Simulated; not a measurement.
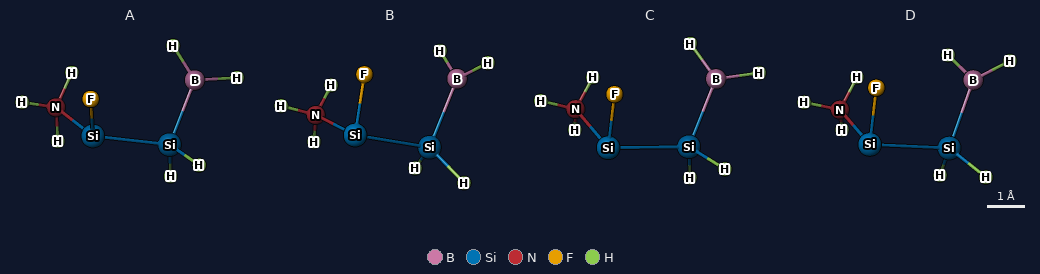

4 geometries from one relaxation of BSi2NH7F, in shuffled order. The picture is a ball-and-stick view, seen at a tilt.

The run was meant to prepare an end point of a later path (hydrogen shift) calculation, from a guessed geometry; whether the relaxed structure still is that end point isn't judged here.

These are results of RHF/cc-pVDZ, not measurements. Set-up: no spin polarisation; force threshold 0.02 eV/Å; at most 50 steps.

Q: Put them in the order of the run, from the start to the converged end.

A: A, C, D, B. They are steps 0, 5, 11, 28, at +293.1 kJ/mol, +13.5 kJ/mol, +3.43 kJ/mol relative to the last. An H atom moves most after the best rigid fit: 1.37 Å. Largest moves by element: H 1.37 Å, F 0.92 Å, Si 0.64 Å, N 0.24 Å, B 0.20 Å. Near-neighbour distances that change, for instance: H–Si 1.949 → 2.686 Å, N–Si 1.768 → 2.118 Å, Si–Si 2.210 → 2.467 Å, B–H 1.115 → 1.204 Å. Among the angles between lasting bonds that change: Si–N–H 83.7° → 113.6°, H–N–H 133.2° → 107.8°, Si–Si–N 112.3° → 90.1°. Among other motions, groups turn about B–Si by about 85°. After 26 accepted moves (28 points after the start) the energy has fallen by 293.1 kJ/mol. The largest force component goes from 5.9 to 0.0084 eV/Å. The line search rejected the trial steps at points 14, 18 of the run, counted from 0. The forces were under the threshold at step 25 (counted from 0), but the run went on from there. The run took 61 s on 2 threads of Intel(R) Xeon(R) CPU @ 2.60GHz (Ice Lake), with other jobs on the host, peak memory 0.27 GiB.

Limits of the set-up: Hartree-Fock leaves out electron correlation.
